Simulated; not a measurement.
**Run report: NH4 (charge +2), single-point calculation**

- system: NH4, charge +2, multiplicity 2
- method: CAM-B3LYP/3-21G, UKS

The geometry is that of the parent species in another charge or spin state. The geometry comes from this level: PBE0-D4/def2-TZVP.

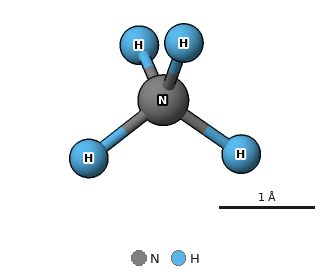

The structure as given in the input (ball-and-stick view, seen at a tilt). Bond lengths as drawn: H–N 1.02 Å.

The input:
```yaml
crystal:
  periodic: [false, false, false]
  atoms:
    - {symbol: "N", position_ang: [0.000010, 0.000010, -0.000000]}
    - {symbol: H, position_ang: [0.453330, -0.447860, 0.801010]}
    - {symbol: H, position_ang: [-0.972430, 0.216180, 0.235210]}
    - {symbol: H, position_ang: [0.023940, -0.633460, -0.803650]}
    - {symbol: H, position_ang: [0.495160, 0.865130, -0.232580]}
basis:
  gaussian: {orbitals: 3-21G.json}
total_charge: 2
magnetization: {spin_polarized: true, initial_magnetization: 1}
hamiltonian: {xc: {name: CAM-B3LYP}}
accuracy: high
```

Run on 1 thread of Arm Neoverse V1, 24 GiB of memory available, shared host.

Launch command:
```bash
dft run in.yaml --threads 1 --pin off --max-ram 3480MiB --events-out events.jsonl --progress --plain --runs-dir runs
```

What the program printed:
```
Functional definition: CAM-B3LYP
  name "CAM-B3LYP"
  parameter alpha = 0.19
  parameter beta = 0.46
  parameter omega = 0.33/bohr
  parameter ac = 0.81
  exchange = (1 - alpha - beta)*b88_x + beta*b88_x_sr(omega) + alpha*exact_x + beta*exact_x_lr(omega)
  correlation = (1 - ac)*vwn5_c + ac*lyp_c
338 factors; integrals over basis functions are off by at most 3.8e-9 eV
140 factors; integrals over basis functions are off by at most 1.5e-9 eV
mean field evaluation 1: about -1503.8168 eV, gradient 4.9e1 eV
mean field evaluation 2: about -1507.6415 eV, gradient 3.6e1 eV
mean field evaluation 4: about -1512.3369 eV, gradient 1.7e-1 eV
mean field evaluation 8: about -1512.3247 eV, gradient 1.2e-1 eV
mean field evaluation 16: about -1512.3520 eV, gradient 2.7e-5 eV
mean field evaluation 32: about -1512.3212 eV, gradient 1.4e0 eV
mean field -1512.35198724 eV, -55.5779104222 hartree, gradient 2.9e-8 eV, S^2 0.750531; 4 other end points of the search recorded, 0 dependent functions left out
reference -1512.35199555 eV, -55.5779107275 hartree; 5, 4 occupied and 12, 13 virtual orbitals, 338 factors
Total energy: -1512.35199555 eV, -55.5779107275 hartree
```

Results in brief:

| quantity | value |
| --- | --- |
| outcome | converged |
| total energy | −55.577911 hartree |
| basis functions | 17 |
| ⟨S²⟩ | 0.751 |
| SCF solution under orbital rotations | stable |
| wall time | 2 s |
| peak memory | 0.1 GiB |
